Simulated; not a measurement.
# Electron bands of GeH

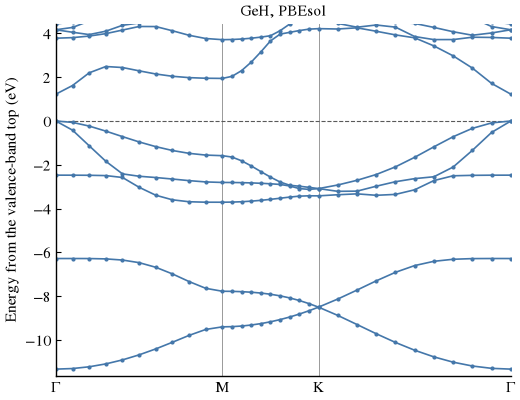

A single layer of GeH with a hexagonal cell, 3.8 Å from its lowest to its highest nuclei; a = 4.001 Å in the plane. The bands below were taken from a PBEsol calculation by the program (a plane-wave cutoff of 420 eV and 6 × 6 × 1 k-points). Dots are the computed points. Zero is the top of the valence band.

Both band edges lie at Γ on this path. The gap is 1.23 eV and direct on this path, to within 0.01 eV. The top valence bands (3 of them) reach down to −3.7 eV. A gap of 2.6 eV parts them from the next set. PBEsol as a rule gives too small a gap, so the measured one is probably larger. Spin–orbit coupling isn't included.

Run time: 3.1 s on 4 threads of Arm Neoverse V2, shared host (SCF and bands, PBEsol, GeH, 4 atoms, k-mesh 6×6×1, cutoff 420 eV).
